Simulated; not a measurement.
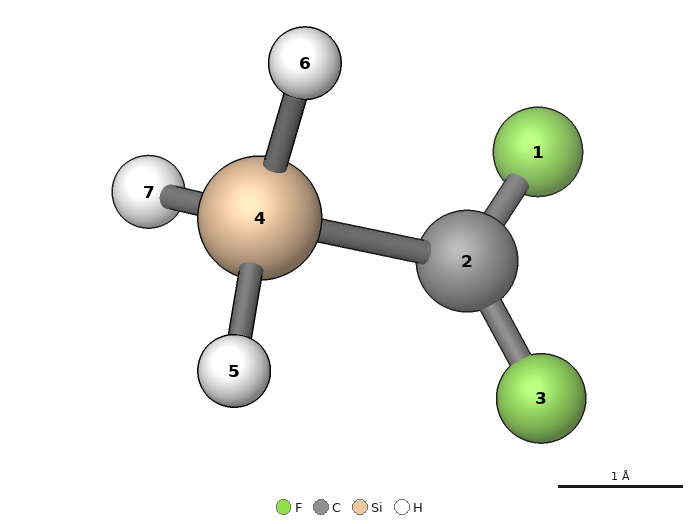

Atoms carry their numbers in the input. The species has charge +1 and is a spin singlet. Computed geometry: PBE-D4/def2-SVP optimisation. No frequency run is at hand to confirm it as a minimum.

> What is the geometry at C2?

C2 has 3 neighbours (F1 at 1.27, F3 at 1.27, Si4 at 1.98 Å); the arrangement is trigonal planar.

> Describe the coordination of atom 4.

Si4 has 4 neighbours (C2 at 1.98, H5 at 1.49, H6 at 1.50, H7 at 1.50 Å); the arrangement is tetrahedral.

The calculation behind this (7 atoms in its input) took 9 s on 2 threads of Arm Neoverse V2. The host was shared, so the time is rough. The program was a development build.
